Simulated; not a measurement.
SiH3ClF: molecular dynamics (part 1 of 4)

The run: molecular dynamics of SiH3ClF, multiplicity 2. Method and program: UKS PBE/def2-SVP.

It belongs to a series of runs on one base structure; here: dynamics from the highest image of the converged band. Figures and captions count atoms from 1; the log counts them from 0 in places.

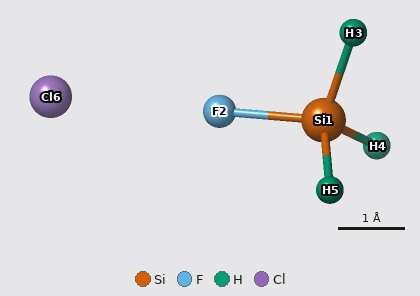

The input geometry (ball-and-stick view, seen at a tilt; atoms are numbered from 1 in the order of the input). Bond lengths as drawn: F–Si 1.65 Å and H–Si 1.50 Å.

## Input
```yaml
crystal:
  periodic: [false, false, false]
  atoms:
    - { symbol: Si, position_ang: [0.02598, 0.0, -0.088983] }
    - { symbol: F, position_ang: [-0.029729, 0.0, 1.557312] }
    - { symbol: H, position_ang: [1.464602, 0.0, -0.512506] }
    - { symbol: H, position_ang: [-0.671512, 1.232411, -0.582433] }
    - { symbol: H, position_ang: [-0.671511, -1.232411, -0.582433] }
    - { symbol: Cl, position_ang: [-0.116431, 0.0, 4.230443] }
magnetization:
  spin_polarized: true
  initial_magnetization: 1
basis:
  gaussian: { orbitals: def2-SVP }
hamiltonian:
  xc: pbe
md:
  timestep: 0.5
  n_steps: 200
  ensemble: nve
  temperature: 100.0
  initial_velocities: maxwell_boltzmann
  seed: 5452
```

Machine: 1 thread of Arm Neoverse V1, 24 GiB of memory available, shared host.

Launch command:
```bash
dft run input.yaml --threads 1 --pin off --max-ram 2048MiB --backend cpu --events-out ev --progress --plain --runs-dir out
```

## Output
```
Engine: dft, aarch64-unknown-linux-gnu
Functional definition: PBE
  parameter kappa = 0.804
  parameter beta = 0.06672455060314922
  exchange = pbe_x(kappa = kappa, mu = beta*pi^2/3)
  correlation = pbe_c(beta = beta)
713 factors; their error is unknown
mean field evaluation 1: about -23143.1859 eV, gradient 2.1e1 eV
mean field evaluation 2: about -23125.3841 eV, gradient 6.3e1 eV
mean field evaluation 4: about -23144.6344 eV, gradient 2.8e0 eV
mean field evaluation 8: about -23144.6667 eV, gradient 3.4e-2 eV
mean field evaluation 16: about -23144.6124 eV, gradient 5.6e-5 eV
mean field evaluation 32: about -23144.3996 eV, gradient 7.6e-2 eV
mean field evaluation 64: about -23144.5431 eV, gradient 2.4e-1 eV
mean field -23144.61239566 eV, -850.5488175589 hartree, gradient 3.2e-6 eV, S^2 0.751517; 6 other end points of the search recorded, 0 dependent functions left out
the calculation of the forces begins
reference -23144.61242821 eV, -850.5488187550 hartree; 22, 21 occupied and 43, 44 virtual orbitals, 713 factors
md step     0: t =     0.00 fs  T =   100.0 K  F+E_penalty+E_count = -23144.61239566 eV  E_kin = 0.051704 eV  conserved = -23144.56069166 eV  (185 SCF iters)
these checks for a lower state are left out or cut short: starts, cluster_reference, orbital_swaps, neighbouring_geometries, increment
713 factors; their error is unknown
mean field -23144.61200890 eV, -850.5488033456 hartree, gradient 1.7e-6 eV, S^2 0.751517; 0 other end points of the search recorded, 0 dependent functions left out
the calculation of the forces begins
reference -23144.61204145 eV, -850.5488045419 hartree; 22, 21 occupied and 43, 44 virtual orbitals, 713 factors
md step     1: t =     0.50 fs  T =    99.3 K  F+E_penalty+E_count = -23144.61200890 eV  E_kin = 0.051319 eV  conserved = -23144.56068959 eV  (36 SCF iters)
[... from here on the SCF iterations and repeated set-up lines of each step are left out, up to the last step ...]
md step     2: t =     1.00 fs  T =    97.1 K  F+E_penalty+E_count = -23144.61087636 eV  E_kin = 0.050193 eV  conserved = -23144.56068383 eV  (37 SCF iters)
md step     3: t =     1.50 fs  T =    93.6 K  F+E_penalty+E_count = -23144.60908883 eV  E_kin = 0.048414 eV  conserved = -23144.56067523 eV  (37 SCF iters)
md step     4: t =     2.00 fs  T =    89.2 K  F+E_penalty+E_count = -23144.60678253 eV  E_kin = 0.046117 eV  conserved = -23144.56066550 eV  (37 SCF iters)
md step     5: t =     2.50 fs  T =    84.1 K  F+E_penalty+E_count = -23144.60411803 eV  E_kin = 0.043463 eV  conserved = -23144.56065507 eV  (37 SCF iters)
md step     6: t =     3.00 fs  T =    78.6 K  F+E_penalty+E_count = -23144.60126084 eV  E_kin = 0.040615 eV  conserved = -23144.56064580 eV  (37 SCF iters)
md step     7: t =     3.50 fs  T =    73.0 K  F+E_penalty+E_count = -23144.59835806 eV  E_kin = 0.037719 eV  conserved = -23144.56063874 eV  (38 SCF iters)
md step     8: t =     4.00 fs  T =    67.5 K  F+E_penalty+E_count = -23144.59552229 eV  E_kin = 0.034888 eV  conserved = -23144.56063446 eV  (39 SCF iters)
md step     9: t =     4.50 fs  T =    62.3 K  F+E_penalty+E_count = -23144.59282257 eV  E_kin = 0.032190 eV  conserved = -23144.56063295 eV  (42 SCF iters)
md step    10: t =     5.00 fs  T =    57.3 K  F+E_penalty+E_count = -23144.59028421 eV  E_kin = 0.029651 eV  conserved = -23144.56063368 eV  (48 SCF iters)
md step    11: t =     5.50 fs  T =    52.7 K  F+E_penalty+E_count = -23144.58789701 eV  E_kin = 0.027261 eV  conserved = -23144.56063575 eV  (36 SCF iters)
md step    12: t =     6.00 fs  T =    48.3 K  F+E_penalty+E_count = -23144.58562908 eV  E_kin = 0.024992 eV  conserved = -23144.56063754 eV  (36 SCF iters)
md step    13: t =     6.50 fs  T =    44.1 K  F+E_penalty+E_count = -23144.58344623 eV  E_kin = 0.022807 eV  conserved = -23144.56063897 eV  (36 SCF iters)
md step    14: t =     7.00 fs  T =    40.0 K  F+E_penalty+E_count = -23144.58132593 eV  E_kin = 0.020687 eV  conserved = -23144.56063872 eV  (36 SCF iters)
md step    15: t =     7.50 fs  T =    36.0 K  F+E_penalty+E_count = -23144.57927258 eV  E_kin = 0.018636 eV  conserved = -23144.56063632 eV  (36 SCF iters)
md step    16: t =     8.00 fs  T =    32.3 K  F+E_penalty+E_count = -23144.57732435 eV  E_kin = 0.016693 eV  conserved = -23144.56063175 eV  (36 SCF iters)
md step    17: t =     8.50 fs  T =    28.9 K  F+E_penalty+E_count = -23144.57555410 eV  E_kin = 0.014928 eV  conserved = -23144.56062589 eV  (36 SCF iters)
md step    18: t =     9.00 fs  T =    26.0 K  F+E_penalty+E_count = -23144.57406102 eV  E_kin = 0.013442 eV  conserved = -23144.56061862 eV  (37 SCF iters)
md step    19: t =     9.50 fs  T =    23.9 K  F+E_penalty+E_count = -23144.57296096 eV  E_kin = 0.012350 eV  conserved = -23144.56061140 eV  (37 SCF iters)
md step    20: t =    10.00 fs  T =    22.8 K  F+E_penalty+E_count = -23144.57236833 eV  E_kin = 0.011763 eV  conserved = -23144.56060535 eV  (36 SCF iters)
md step    21: t =    10.50 fs  T =    22.8 K  F+E_penalty+E_count = -23144.57237877 eV  E_kin = 0.011777 eV  conserved = -23144.56060152 eV  (40 SCF iters)
md step    22: t =    11.00 fs  T =    24.1 K  F+E_penalty+E_count = -23144.57305270 eV  E_kin = 0.012452 eV  conserved = -23144.56060071 eV  (53 SCF iters)
md step    23: t =    11.50 fs  T =    26.7 K  F+E_penalty+E_count = -23144.57440275 eV  E_kin = 0.013799 eV  conserved = -23144.56060332 eV  (52 SCF iters)
md step    24: t =    12.00 fs  T =    30.5 K  F+E_penalty+E_count = -23144.57638720 eV  E_kin = 0.015778 eV  conserved = -23144.56060930 eV  (47 SCF iters)
md step    25: t =    12.50 fs  T =    35.4 K  F+E_penalty+E_count = -23144.57891074 eV  E_kin = 0.018293 eV  conserved = -23144.56061815 eV  (36 SCF iters)
md step    26: t =    13.00 fs  T =    41.0 K  F+E_penalty+E_count = -23144.58183276 eV  E_kin = 0.021204 eV  conserved = -23144.56062892 eV  (36 SCF iters)
md step    27: t =    13.50 fs  T =    47.1 K  F+E_penalty+E_count = -23144.58498215 eV  E_kin = 0.024342 eV  conserved = -23144.56064041 eV  (38 SCF iters)
md step    28: t =    14.00 fs  T =    53.2 K  F+E_penalty+E_count = -23144.58817619 eV  E_kin = 0.027525 eV  conserved = -23144.56065081 eV  (37 SCF iters)
md step    29: t =    14.50 fs  T =    59.2 K  F+E_penalty+E_count = -23144.59124331 eV  E_kin = 0.030583 eV  conserved = -23144.56065984 eV  (37 SCF iters)
md step    30: t =    15.00 fs  T =    64.5 K  F+E_penalty+E_count = -23144.59403970 eV  E_kin = 0.033374 eV  conserved = -23144.56066610 eV  (37 SCF iters)
md step    31: t =    15.50 fs  T =    69.2 K  F+E_penalty+E_count = -23144.59646576 eV  E_kin = 0.035797 eV  conserved = -23144.56066910 eV  (37 SCF iters)
md step    32: t =    16.00 fs  T =    73.1 K  F+E_penalty+E_count = -23144.59847330 eV  E_kin = 0.037804 eV  conserved = -23144.56066891 eV  (37 SCF iters)
md step    33: t =    16.50 fs  T =    76.2 K  F+E_penalty+E_count = -23144.60006467 eV  E_kin = 0.039399 eV  conserved = -23144.56066607 eV  (37 SCF iters)
md step    34: t =    17.00 fs  T =    78.6 K  F+E_penalty+E_count = -23144.60128381 eV  E_kin = 0.040622 eV  conserved = -23144.56066159 eV  (37 SCF iters)
md step    35: t =    17.50 fs  T =    80.3 K  F+E_penalty+E_count = -23144.60220109 eV  E_kin = 0.041544 eV  conserved = -23144.56065717 eV  (37 SCF iters)
md step    36: t =    18.00 fs  T =    81.7 K  F+E_penalty+E_count = -23144.60289220 eV  E_kin = 0.042239 eV  conserved = -23144.56065306 eV  (37 SCF iters)
md step    37: t =    18.50 fs  T =    82.7 K  F+E_penalty+E_count = -23144.60342177 eV  E_kin = 0.042771 eV  conserved = -23144.56065074 eV  (37 SCF iters)
md step    38: t =    19.00 fs  T =    83.5 K  F+E_penalty+E_count = -23144.60382614 eV  E_kin = 0.043175 eV  conserved = -23144.56065072 eV  (37 SCF iters)
md step    39: t =    19.50 fs  T =    84.0 K  F+E_penalty+E_count = -23144.60410536 eV  E_kin = 0.043452 eV  conserved = -23144.56065302 eV  (38 SCF iters)
md step    40: t =    20.00 fs  T =    84.3 K  F+E_penalty+E_count = -23144.60422318 eV  E_kin = 0.043566 eV  conserved = -23144.56065710 eV  (38 SCF iters)
md step    41: t =    20.50 fs  T =    84.0 K  F+E_penalty+E_count = -23144.60411538 eV  E_kin = 0.043453 eV  conserved = -23144.56066203 eV  (38 SCF iters)
md step    42: t =    21.00 fs  T =    83.2 K  F+E_penalty+E_count = -23144.60370445 eV  E_kin = 0.043038 eV  conserved = -23144.56066664 eV  (39 SCF iters)
md step    43: t =    21.50 fs  T =    81.7 K  F+E_penalty+E_count = -23144.60291776 eV  E_kin = 0.042248 eV  conserved = -23144.56066980 eV  (38 SCF iters)
md step    44: t =    22.00 fs  T =    79.4 K  F+E_penalty+E_count = -23144.60170502 eV  E_kin = 0.041035 eV  conserved = -23144.56067012 eV  (39 SCF iters)
md step    45: t =    22.50 fs  T =    76.2 K  F+E_penalty+E_count = -23144.60005462 eV  E_kin = 0.039387 eV  conserved = -23144.56066802 eV  (39 SCF iters)
md step    46: t =    23.00 fs  T =    72.2 K  F+E_penalty+E_count = -23144.59799937 eV  E_kin = 0.037336 eV  conserved = -23144.56066294 eV  (39 SCF iters)
md step    47: t =    23.50 fs  T =    67.6 K  F+E_penalty+E_count = -23144.59561959 eV  E_kin = 0.034964 eV  conserved = -23144.56065529 eV  (39 SCF iters)
md step    48: t =    24.00 fs  T =    62.6 K  F+E_penalty+E_count = -23144.59303709 eV  E_kin = 0.032391 eV  conserved = -23144.56064632 eV  (39 SCF iters)
md step    49: t =    24.50 fs  T =    57.6 K  F+E_penalty+E_count = -23144.59040081 eV  E_kin = 0.029765 eV  conserved = -23144.56063613 eV  (38 SCF iters)
md step    50: t =    25.00 fs  T =    52.7 K  F+E_penalty+E_count = -23144.58787289 eV  E_kin = 0.027246 eV  conserved = -23144.56062639 eV  (38 SCF iters)
md step    51: t =    25.50 fs  T =    48.3 K  F+E_penalty+E_count = -23144.58560778 eV  E_kin = 0.024990 eV  conserved = -23144.56061825 eV  (39 SCF iters)
md step    52: t =    26.00 fs  T =    44.7 K  F+E_penalty+E_count = -23144.58373455 eV  E_kin = 0.023122 eV  conserved = -23144.56061266 eV  (46 SCF iters)
md step    53: t =    26.50 fs  T =    42.0 K  F+E_penalty+E_count = -23144.58234191 eV  E_kin = 0.021732 eV  conserved = -23144.56061020 eV  (36 SCF iters)
md step    54: t =    27.00 fs  T =    40.3 K  F+E_penalty+E_count = -23144.58146879 eV  E_kin = 0.020858 eV  conserved = -23144.56061104 eV  (35 SCF iters)
md step    55: t =    27.50 fs  T =    39.6 K  F+E_penalty+E_count = -23144.58110185 eV  E_kin = 0.020487 eV  conserved = -23144.56061488 eV  (46 SCF iters)
md step    56: t =    28.00 fs  T =    39.8 K  F+E_penalty+E_count = -23144.58118037 eV  E_kin = 0.020559 eV  conserved = -23144.56062099 eV  (34 SCF iters)
md step    57: t =    28.50 fs  T =    40.6 K  F+E_penalty+E_count = -23144.58160799 eV  E_kin = 0.020980 eV  conserved = -23144.56062830 eV  (46 SCF iters)
md step    58: t =    29.00 fs  T =    41.8 K  F+E_penalty+E_count = -23144.58226881 eV  E_kin = 0.021634 eV  conserved = -23144.56063510 eV  (46 SCF iters)
md step    59: t =    29.50 fs  T =    43.3 K  F+E_penalty+E_count = -23144.58304869 eV  E_kin = 0.022407 eV  conserved = -23144.56064126 eV  (45 SCF iters)
md step    60: t =    30.00 fs  T =    44.9 K  F+E_penalty+E_count = -23144.58385045 eV  E_kin = 0.023205 eV  conserved = -23144.56064530 eV  (36 SCF iters)
md step    61: t =    30.50 fs  T =    46.3 K  F+E_penalty+E_count = -23144.58461054 eV  E_kin = 0.023964 eV  conserved = -23144.56064675 eV  (46 SCF iters)
md step    62: t =    31.00 fs  T =    47.7 K  F+E_penalty+E_count = -23144.58530644 eV  E_kin = 0.024661 eV  conserved = -23144.56064560 eV  (45 SCF iters)
md step    63: t =    31.50 fs  T =    49.0 K  F+E_penalty+E_count = -23144.58595664 eV  E_kin = 0.025314 eV  conserved = -23144.56064236 eV  (45 SCF iters)
md step    64: t =    32.00 fs  T =    50.2 K  F+E_penalty+E_count = -23144.58661276 eV  E_kin = 0.025974 eV  conserved = -23144.56063849 eV  (46 SCF iters)
md step    65: t =    32.50 fs  T =    51.7 K  F+E_penalty+E_count = -23144.58734242 eV  E_kin = 0.026708 eV  conserved = -23144.56063424 eV  (45 SCF iters)
md step    66: t =    33.00 fs  T =    53.3 K  F+E_penalty+E_count = -23144.58821304 eV  E_kin = 0.027582 eV  conserved = -23144.56063131 eV  (46 SCF iters)
md step    67: t =    33.50 fs  T =    55.4 K  F+E_penalty+E_count = -23144.58927040 eV  E_kin = 0.028640 eV  conserved = -23144.56063072 eV  (47 SCF iters)
md step    68: t =    34.00 fs  T =    57.8 K  F+E_penalty+E_count = -23144.59052367 eV  E_kin = 0.029891 eV  conserved = -23144.56063298 eV  (37 SCF iters)
md step    69: t =    34.50 fs  T =    60.5 K  F+E_penalty+E_count = -23144.59193687 eV  E_kin = 0.031299 eV  conserved = -23144.56063809 eV  (46 SCF iters)
md step    70: t =    35.00 fs  T =    63.4 K  F+E_penalty+E_count = -23144.59342935 eV  E_kin = 0.032784 eV  conserved = -23144.56064543 eV  (47 SCF iters)
md step    71: t =    35.50 fs  T =    66.2 K  F+E_penalty+E_count = -23144.59488516 eV  E_kin = 0.034231 eV  conserved = -23144.56065397 eV  (47 SCF iters)
md step    72: t =    36.00 fs  T =    68.7 K  F+E_penalty+E_count = -23144.59616948 eV  E_kin = 0.035507 eV  conserved = -23144.56066241 eV  (48 SCF iters)
md step    73: t =    36.50 fs  T =    70.6 K  F+E_penalty+E_count = -23144.59714851 eV  E_kin = 0.036480 eV  conserved = -23144.56066897 eV  (47 SCF iters)
md step    74: t =    37.00 fs  T =    71.6 K  F+E_penalty+E_count = -23144.59771187 eV  E_kin = 0.037038 eV  conserved = -23144.56067353 eV  (48 SCF iters)
md step    75: t =    37.50 fs  T =    71.8 K  F+E_penalty+E_count = -23144.59778696 eV  E_kin = 0.037112 eV  conserved = -23144.56067491 eV  (47 SCF iters)
md step    76: t =    38.00 fs  T =    70.9 K  F+E_penalty+E_count = -23144.59735195 eV  E_kin = 0.036679 eV  conserved = -23144.56067289 eV  (47 SCF iters)
md step    77: t =    38.50 fs  T =    69.2 K  F+E_penalty+E_count = -23144.59643942 eV  E_kin = 0.035771 eV  conserved = -23144.56066822 eV  (47 SCF iters)
md step    78: t =    39.00 fs  T =    66.7 K  F+E_penalty+E_count = -23144.59513042 eV  E_kin = 0.034470 eV  conserved = -23144.56066061 eV  (48 SCF iters)
md step    79: t =    39.50 fs  T =    63.6 K  F+E_penalty+E_count = -23144.59354637 eV  E_kin = 0.032895 eV  conserved = -23144.56065155 eV  (42 SCF iters)
md step    80: t =    40.00 fs  T =    60.3 K  F+E_penalty+E_count = -23144.59183114 eV  E_kin = 0.031189 eV  conserved = -23144.56064223 eV  (48 SCF iters)
md step    81: t =    40.50 fs  T =    57.1 K  F+E_penalty+E_count = -23144.59013285 eV  E_kin = 0.029499 eV  conserved = -23144.56063382 eV  (47 SCF iters)
md step    82: t =    41.00 fs  T =    54.1 K  F+E_penalty+E_count = -23144.58858510 eV  E_kin = 0.027958 eV  conserved = -23144.56062734 eV  (47 SCF iters)
md step    83: t =    41.50 fs  T =    51.6 K  F+E_penalty+E_count = -23144.58729090 eV  E_kin = 0.026667 eV  conserved = -23144.56062349 eV  (53 SCF iters)
md step    84: t =    42.00 fs  T =    49.7 K  F+E_penalty+E_count = -23144.58631143 eV  E_kin = 0.025689 eV  conserved = -23144.56062257 eV  (47 SCF iters)
md step    85: t =    42.50 fs  T =    48.4 K  F+E_penalty+E_count = -23144.58566144 eV  E_kin = 0.025037 eV  conserved = -23144.56062442 eV  (52 SCF iters)
md step    86: t =    43.00 fs  T =    47.7 K  F+E_penalty+E_count = -23144.58531194 eV  E_kin = 0.024683 eV  conserved = -23144.56062845 eV  (136 SCF iters)
md step    87: t =    43.50 fs  T =    47.5 K  F+E_penalty+E_count = -23144.58519966 eV  E_kin = 0.024566 eV  conserved = -23144.56063369 eV  (48 SCF iters)
md step    88: t =    44.00 fs  T =    47.6 K  F+E_penalty+E_count = -23144.58524207 eV  E_kin = 0.024603 eV  conserved = -23144.56063904 eV  (52 SCF iters)
md step    89: t =    44.50 fs  T =    47.8 K  F+E_penalty+E_count = -23144.58535470 eV  E_kin = 0.024712 eV  conserved = -23144.56064291 eV  (52 SCF iters)
md step    90: t =    45.00 fs  T =    48.0 K  F+E_penalty+E_count = -23144.58547082 eV  E_kin = 0.024826 eV  conserved = -23144.56064530 eV  (49 SCF iters)
md step    91: t =    45.50 fs  T =    48.2 K  F+E_penalty+E_count = -23144.58555320 eV  E_kin = 0.024908 eV  conserved = -23144.56064519 eV  (50 SCF iters)
md step    92: t =    46.00 fs  T =    48.3 K  F+E_penalty+E_count = -23144.58560450 eV  E_kin = 0.024962 eV  conserved = -23144.56064253 eV  (52 SCF iters)
md step    93: t =    46.50 fs  T =    48.4 K  F+E_penalty+E_count = -23144.58566769 eV  E_kin = 0.025030 eV  conserved = -23144.56063778 eV  (50 SCF iters)
md step    94: t =    47.00 fs  T =    48.7 K  F+E_penalty+E_count = -23144.58581852 eV  E_kin = 0.025187 eV  conserved = -23144.56063187 eV  (49 SCF iters)
md step    95: t =    47.50 fs  T =    49.4 K  F+E_penalty+E_count = -23144.58615087 eV  E_kin = 0.025525 eV  conserved = -23144.56062604 eV  (50 SCF iters)
md step    96: t =    48.00 fs  T =    50.5 K  F+E_penalty+E_count = -23144.58675768 eV  E_kin = 0.026136 eV  conserved = -23144.56062208 eV  (50 SCF iters)
md step    97: t =    48.50 fs  T =    52.4 K  F+E_penalty+E_count = -23144.58770826 eV  E_kin = 0.027088 eV  conserved = -23144.56062018 eV  (50 SCF iters)
md step    98: t =    49.00 fs  T =    55.0 K  F+E_penalty+E_count = -23144.58903319 eV  E_kin = 0.028412 eV  conserved = -23144.56062155 eV  (50 SCF iters)
md step    99: t =    49.50 fs  T =    58.2 K  F+E_penalty+E_count = -23144.59071077 eV  E_kin = 0.030084 eV  conserved = -23144.56062636 eV  (50 SCF iters)
md step   100: t =    50.00 fs  T =    61.9 K  F+E_penalty+E_count = -23144.59266475 eV  E_kin = 0.032031 eV  conserved = -23144.56063420 eV  (49 SCF iters)
md step   101: t =    50.50 fs  T =    66.0 K  F+E_penalty+E_count = -23144.59477103 eV  E_kin = 0.034127 eV  conserved = -23144.56064411 eV  (51 SCF iters)
md step   102: t =    51.00 fs  T =    70.0 K  F+E_penalty+E_count = -23144.59687285 eV  E_kin = 0.036218 eV  conserved = -23144.56065476 eV  (49 SCF iters)
md step   103: t =    51.50 fs  T =    73.8 K  F+E_penalty+E_count = -23144.59880090 eV  E_kin = 0.038137 eV  conserved = -23144.56066425 eV  (49 SCF iters)
md step   104: t =    52.00 fs  T =    76.8 K  F+E_penalty+E_count = -23144.60039794 eV  E_kin = 0.039726 eV  conserved = -23144.56067224 eV  (49 SCF iters)
md step   105: t =    52.50 fs  T =    79.0 K  F+E_penalty+E_count = -23144.60153642 eV  E_kin = 0.040859 eV  conserved = -23144.56067729 eV  (49 SCF iters)
md step   106: t =    53.00 fs  T =    80.2 K  F+E_penalty+E_count = -23144.60213593 eV  E_kin = 0.041457 eV  conserved = -23144.56067887 eV  (49 SCF iters)
md step   107: t =    53.50 fs  T =    80.3 K  F+E_penalty+E_count = -23144.60217077 eV  E_kin = 0.041494 eV  conserved = -23144.56067700 eV  (49 SCF iters)
md step   108: t =    54.00 fs  T =    79.3 K  F+E_penalty+E_count = -23144.60167041 eV  E_kin = 0.040998 eV  conserved = -23144.56067266 eV  (52 SCF iters)
```

Time and hardware: the PBE/def2-SVP dynamics run behind this (6 atoms in its input) took 12 min of wall time on one thread of Arm Neoverse V1. The machine was shared with other jobs. The program was a development build.
